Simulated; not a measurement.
**AcN: single-point calculation**

The run: single-point calculation of AcN (2 atoms in the cell). Method and program: DFT PBE, scalar-relativistic, plane waves, PAW, no spin polarisation.

The structure was built on a prototype by a generator; it need not be a known phase.

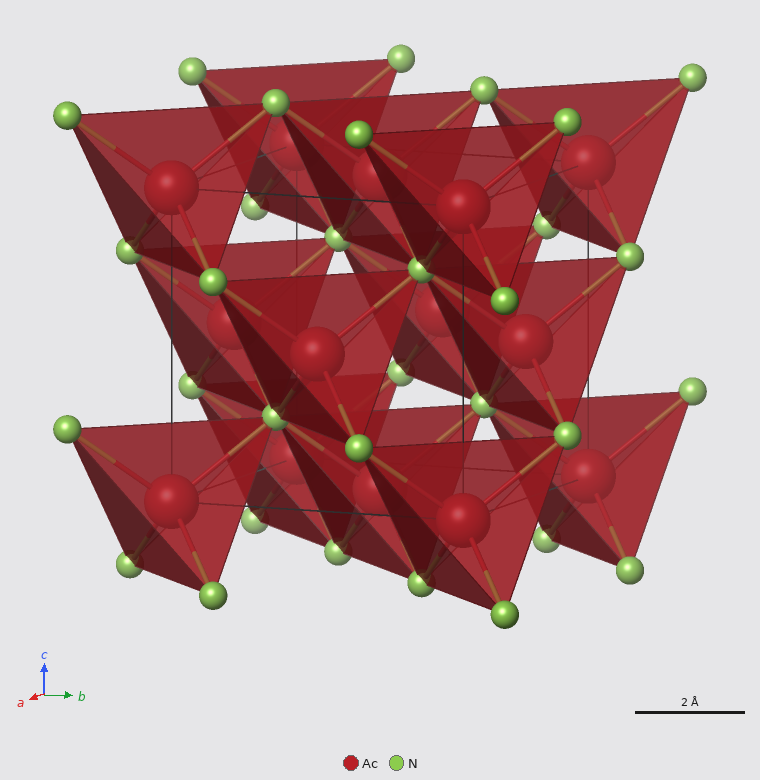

Fig. 1: The input geometry (polyhedral view of the cell 4 times as large as that of the calculation, set on its symmetry axes, seen slightly off an axis; polyhedra are completed across the faces of the cell).

The input
```yaml
crystal:
  lattice:
    - [0.0, 2.9168107075, 2.9168107075]
    - [2.9168107075, 0.0, 2.9168107075]
    - [2.9168107075, 2.9168107075, 0.0]
  atoms:
    - { symbol: Ac, position: [0.0, 0.0, 0.0] }
    - { symbol: "N", position: [0.25, 0.25, 0.25] }
basis:
  ecutwfc: 600
  ecutrho_ratio: 5
kpoints:
  mp_grid: { grid: [10, 10, 10] }
hamiltonian:
  xc: pbe
scf:
  occupations: { method: gaussian, width: 0.01 }
output:
  forces: true
  stress: true
  eigenvalues: true
```

Launched with:
```bash
dft run input.yaml --threads 2 --pin off --max-ram 5632MiB --backend cpu --events-out ev --progress --plain --runs-dir out
```

Log
```
Engine: dft, aarch64-unknown-linux-gnu
Pseudopotentials: kind: paw
Pseudopotential: Ac, paw, valence charge 21, recommended cutoff 590 eV (normal), Ac.paw
Pseudopotential: N, paw, valence charge 5, recommended cutoff 420 eV (normal), N.paw
Functional definition: PBE
  parameter kappa = 0.804
  parameter beta = 0.06672455060314922
  exchange = pbe_x(kappa = kappa, mu = beta*pi^2/3)
  correlation = pbe_c(beta = beta)
Crystal: 2 atoms, lattice volume = 49.631 Å³
Basis set: ecut = 600 eV, 1639 PW (Γ), exchange–correlation on 80×80×80 points (8 copies of the dense FFT grid, shifted against one another)
Bands: 17, of which v1, the nominal top of the filled ones, is band 13 counted from 1 (12 counted from 0)
Symmetry: 24 space group operations
Space group: F-43m (ITA 216), of the structure as read, at distance tolerance 3.7e-5 Å
k-points: 47 of 1000 (time reversal used)
Non-local potential: Ac, projectors of the file, l = 0: 3, l = 1: 3, l = 2: 3, l = 3: 3
Non-local potential: N, projectors of the file, l = 0: 2, l = 1: 2, l = 2: 1
PAW form: soft (Blöchl's): semilocal exchange-correlation on the pseudo side does not see the compensation charge
PAW one-centre angular grid: Ac, 590 points (default); XC on 64 Gauss nodes
PAW one-centre angular grid: N, 110 points (default); XC on 64 Gauss nodes
Initial density: superposition of atomic densities (chi_scale 0.1, normalization cell, long waves kept (reshape's long-wave potential 0.00 eV rms))
Initial wavefunctions: pseudopotential atomic-orbital guess
Functional: x = pbe(κ = 0.804, μ = 0.2195149727645171), c = pbe(β = 0.06672455060314922)
SCF iter   1: F=—  HF=-16421.159047 eV  |F-HF|=—  |Δ(HF+E_count)|=         —  Δρ=4.60e-2  dr2=2.19e0  ethr=3.10e-3  ⟨swp⟩=10.7  Hψ=5972  notcnv=0
preconditioner: auto → none  [insulator: Δε(μ)=1.115 eV  Ē_g=12.480 eV  σ=0.010 eV  W_gap=1.00  n_scr=14 (ndim 8)  ℏωp=19.7 eV  f_vac=0.000  D(μ)=0.00/eV (n_scr^D=0)  ε∞_Penn≈3.5]
SCF iter   2: F=—  HF=-16420.664425 eV  |F-HF|=—  |Δ(HF+E_count)|=   4.95e-1  Δρ=1.80e-2  dr2=1.82e-1  ethr=3.10e-3  ⟨swp⟩=3.1  Hψ=1717  notcnv=0
SCF iter   3: F=—  HF=-16420.648192 eV  |F-HF|=—  |Δ(HF+E_count)|=   1.62e-2  Δρ=4.47e-3  dr2=1.21e-2  ethr=7.01e-4  ⟨swp⟩=3.5  Hψ=1373  notcnv=0
SCF iter   4: F=—  HF=-16420.649885 eV  |F-HF|=—  |Δ(HF+E_count)|=   1.69e-3  Δρ=9.76e-4  dr2=2.32e-4  ethr=4.66e-5  ⟨swp⟩=2.2  Hψ=1145  notcnv=0
SCF iter   5: F=—  HF=-16420.650074 eV  |F-HF|=—  |Δ(HF+E_count)|=   1.88e-4  Δρ=2.19e-4  dr2=1.74e-5  ethr=8.92e-7  ⟨swp⟩=2.3  Hψ=1590  notcnv=0
SCF iter   6: F=—  HF=-16420.650083 eV  |F-HF|=—  |Δ(HF+E_count)|=   9.18e-6  Δρ=2.51e-5  dr2=1.47e-7  ethr=6.71e-8  ⟨swp⟩=2.5  Hψ=1256  notcnv=0
SCF iter   7: F=-16420.650083 eV  HF=-16420.650083 eV  |F-HF|=2.20e-9  |Δ(HF+E_count)|=   3.99e-7  Δρ=3.13e-6  dr2=2.99e-9  ethr=3.85e-10  ⟨swp⟩=8.4  Hψ=4665  notcnv=0
SCF 1 converged in 7 iterations: F = -16420.650083 eV  dr2 = 2.99e-9
  greatest PAW one-centre occupation: 0.994 electrons in one spin orbital (limit 2), on the Ac atom at site 0 (counted from 0), in its partial waves of l = 2
SCF converged after 7 iterations
Free energy (F): -16420.650083 eV
Harris-Foulkes:  -16420.650083 eV  (|F-HF|=2.20e-9)
Internal energy: -16420.650083 eV  (E = F + TS)
E sigma→0 (E₀):  -16420.650083 eV
Fermi energy:    11.430158 eV
--- Per-component energies (eV) ---
  E_band       = -607.183964
  E_kinetic    = 527.270300
  E_local      = -3591.293491  (includes V_loc(G=0)·N_el)
  E_nonlocal   = 677.459698
  E_hartree    = 1267.595408
  E_xc         = -679.071532
  E_vxc        = -300.217365  (∫ρ·V_xc dr)
  E_paw        = -11777.851989  (= ΣΔE_a)
  E_vpaw       = -455.593993  (= ΣTr[D̂ρ^β])
  E_aug_tail   = 0.000663  (compensation charges beyond the density's cutoff)
  E_ewald      = -2844.759140
  E_smearing   = -0.000000  (= −TS)
  E_closure    = -0.000000  (closes the sum)
  Σ components = -16420.650083   (vs F -16420.650083, Δ=0.00e0)
--- Forces (eV/Å), atoms counted from 1 ---
  atom   1  Ac     0.00000000     0.00000000     0.00000000
  atom   2  N     -0.00000000     0.00000000     0.00000000
  max |Σ_I F_I| component: 5.00e-16 eV/Å
--- Stress (GPa, compression-positive) ---
        0.251453       0.000000      -0.000000
       -0.000000       0.251453       0.000000
       -0.000000       0.000000       0.251453
  P = ⅓ Tr σ = 0.2515 GPa (2.515 kbar)
--- Band table (eV; the first three rows and the last of 47) ---
  k-point 0: bands = ["-61.1412", "-61.1412", "-61.1291", "-61.1291", "-61.1291", "-22.1176", "-1.5783", "-1.5783", "-1.5783", "-0.5345", "9.4313", "9.4313", "9.4313", "11.5267", "16.6016", "16.6016", "16.6016"]
  k-point 1: bands = ["-61.1412", "-61.1412", "-61.1291", "-61.1291", "-61.1291", "-22.1101", "-2.0050", "-1.5978", "-1.5978", "-0.1464", "9.3284", "9.4964", "9.4964", "11.9730", "16.0230", "16.0231", "16.4480"]
  k-point 2: bands = ["-61.1412", "-61.1412", "-61.1291", "-61.1291", "-61.1291", "-22.0902", "-2.6595", "-1.6482", "-1.6482", "0.3889", "9.3393", "9.6578", "9.6578", "12.8684", "15.6577", "15.6577", "16.2024"]
  k-point 46: bands = ["-61.1412", "-61.1411", "-61.1291", "-61.1290", "-61.1289", "-22.0109", "-3.7012", "-2.3564", "-2.1085", "1.7529", "9.5257", "10.4321", "11.0605", "13.6974", "14.6968", "16.9220", "17.1392"]
```

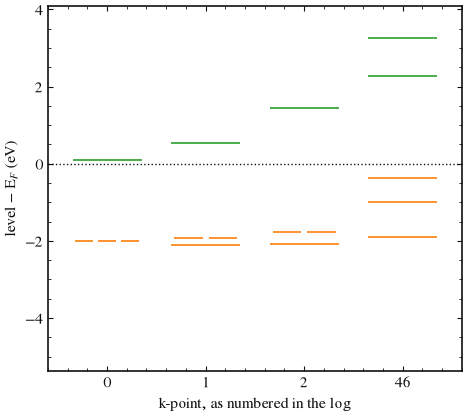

Fig. 2: Kohn–Sham levels near the Fermi level (dotted) at the few k-points that the log prints; levels within 0.02 eV of each other stand side by side. Among these points the highest filled and lowest empty levels are 0.47 eV apart; the gap on the full mesh, 0.19 eV, has an edge at a point that isn't printed.

Summary

| quantity | value |
| --- | --- |
| outcome | converged |
| space group (tolerance 0.01 Å) | F-43m (216) |
| electrons treated | 26 |
| free energy | −16420.6501 eV |
| Fermi energy | 11.430 eV |
| gap on the k-point mesh | 0.19 eV |
| pressure | 0.25 GPa |
| largest force (length of the vector) | under 0.001 eV/Å |
| hardware | 2 threads of Arm Neoverse V1, 24 GiB of memory available, shared host |
| wall time | 4.5 s (CPU time 8.9 s) |
| peak memory | 0.46 GiB |

Remarks

Spin–orbit coupling is left out, which matters for Ac.
